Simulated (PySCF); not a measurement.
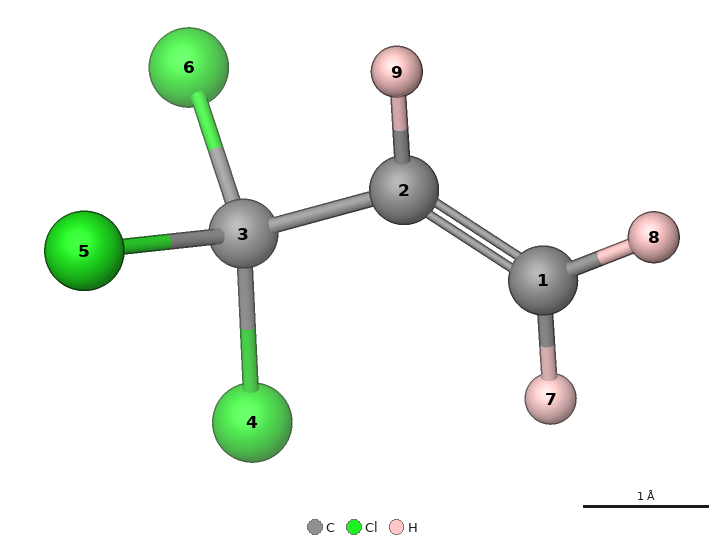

Orthographic view. Depth is shown by fading: the farther an atom, the more it takes the colour of the background. Computed geometry: PBE0-D3(BJ)/def2-SVP optimisation. No frequency run is at hand to confirm it as a minimum.

Write a Z-matrix (Å, degrees) in the order of the atom numbers, with these reference atoms: 2 to 1; 3 to 2, 1; 4 to 3, 2, 1; 5 to 3, 2, 1; 6 to 3, 2, 1; 7 to 1, 2, 3; 8 to 1, 7, 2; 9 to 2, 1, 8.

```
C  
C    1   1.330
C    2   1.497   1   126.1
Cl   3   1.773   2   113.5   1    -1.7
Cl   3   1.788   2   108.4   1   119.5
Cl   3   1.788   2   108.5   1  -123.0
H    1   1.092   2   121.6   3     0.4
H    1   1.092   7   118.2   2  -179.9
H    2   1.095   1   121.5   8    -0.1
```

Time and hardware: the PBE0-D3(BJ)/def2-SVP geometry optimisation behind this (9 atoms in its input) took 40 s of wall time on one thread of Arm Neoverse V1, with a peak memory of 0.45 GiB. The host was shared, so the time is rough.
